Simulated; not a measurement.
## Electronic structure of CH₃Cl₂In (SMILES [CH3][In]([Cl])[Cl]) in real space

| atom | x (Å) | y (Å) | z (Å) |
| --- | --- | --- | --- |
| C | -0.2323 | 1.1035 | -0.1124 |
| In | 0.1966 | -0.9673 | 0.1028 |
| Cl | 1.9811 | -1.8154 | 1.3239 |
| Cl | -1.0536 | -2.6732 | -0.8577 |
| H | -1.2733 | 1.2275 | -0.4050 |
| H | -0.0369 | 1.6091 | 0.8321 |
| H | 0.4185 | 1.5158 | -0.8837 |

Geometry: PBE0-D4/def2-TZVP; core potentials replace the inner electrons of In.

The calculation used an electronic-structure code, RKS PBE0-D4/def2-TZVPP.

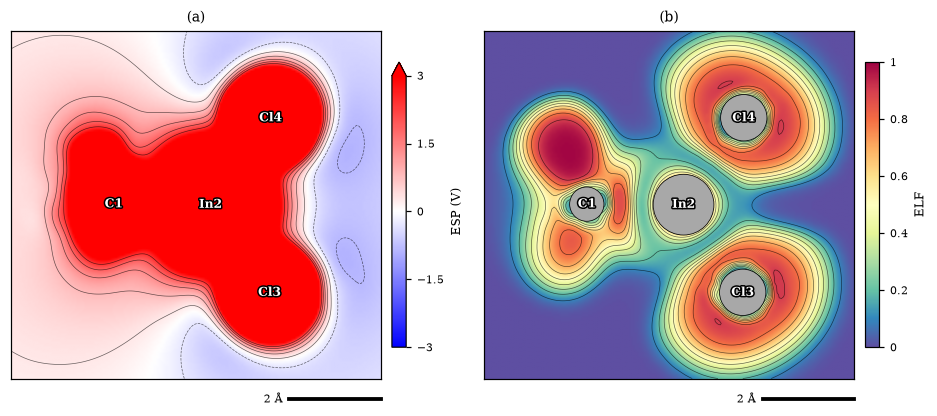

Figure 1. (a) electrostatic potential; (b) ELF on the plane of atoms C1, In2 and Cl3. Grey discs cover the atomic cores in the ELF map.

### Describe what can be read from this map.

- The plane passes through C, In and Cl nuclei.
- C–In (2.13 Å): the ELF peaks at about 0.85 in the valence shell of C, 0.7 Å from its nucleus, and drops to about 0.20 between the two atoms.
- In–Cl (2.32 Å): the ELF peaks at about 0.80 in the valence shell of Cl, 0.8 Å from its nucleus, and drops to about 0.15 between the two atoms.
- The ELF also peaks beside Cl3 and Cl4, away from the bonds: lone-pair regions.
- In this plane, outside the dense part of the molecule, the potential is most negative (−0.9 V) near Cl3.

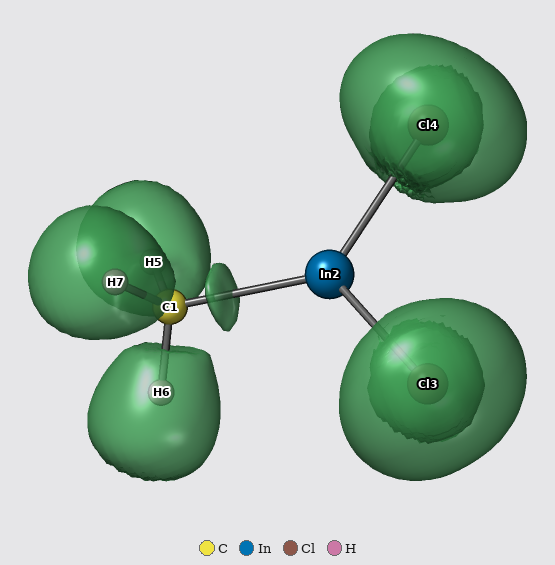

Figure 2. Isosurface of the ELF at 0.8 (green), seen at a tilt. Core shells and regions of very low density are left out.

### Identify the bonds, lone pairs and shells in this picture.

The ELF exceeds this value in three regions around hydrogen nuclei, one lobe of the valence shell of C pointing towards In (polar bonds) and two regions wrapped around Cl (the valence shell of each).

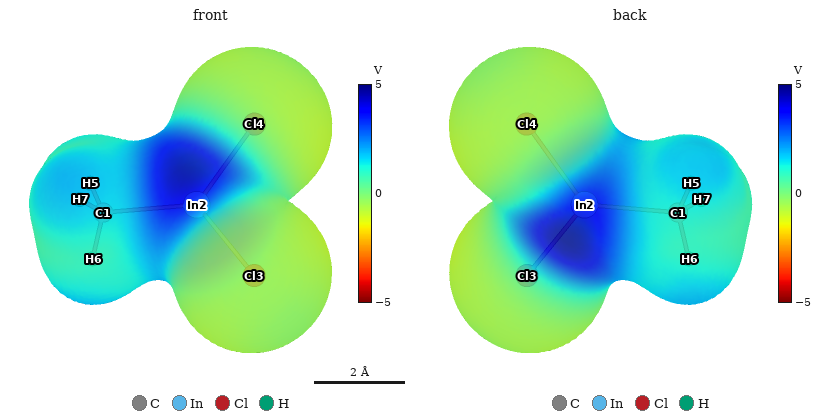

Figure 3. The molecular electrostatic potential painted on the density surface at 0.004 e/bohr³, seen from the front and from behind; the colour scale runs from red (negative) to blue (positive).

### Where is the surface potential most negative and most positive?

The most negative region (about −0.9 V) lies over Cl3 and Cl4, the most positive (about +4.5 V) over In2.

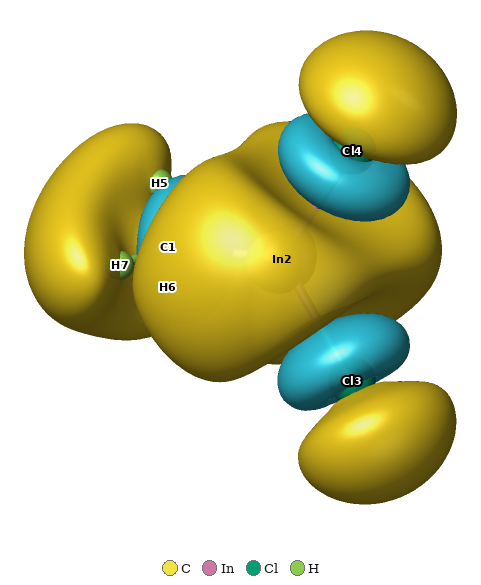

Figure 4. One frontier orbital at ±0.04 Å⁻³ᐟ² (yellow and cyan are the two phases), seen at a tilt.

### Which orbital is it: HOMO or LUMO?

The LUMO, at −1.62 eV. Its weight (Hirshfeld) is mainly on In2 (about 45 %), C1 (about 15 %), Cl3 (about 15 %) and Cl4 (about 15 %).

The PBE0-D4/def2-TZVPP single point behind this (7 atoms in its input) took 2.8 s on 4 threads of Arm Neoverse V1. Launch command: `dft run in.yaml --threads 4 --pin off --events-out ev --progress --plain --max-ram 10444MiB`. The host was shared, and the program was a development build.
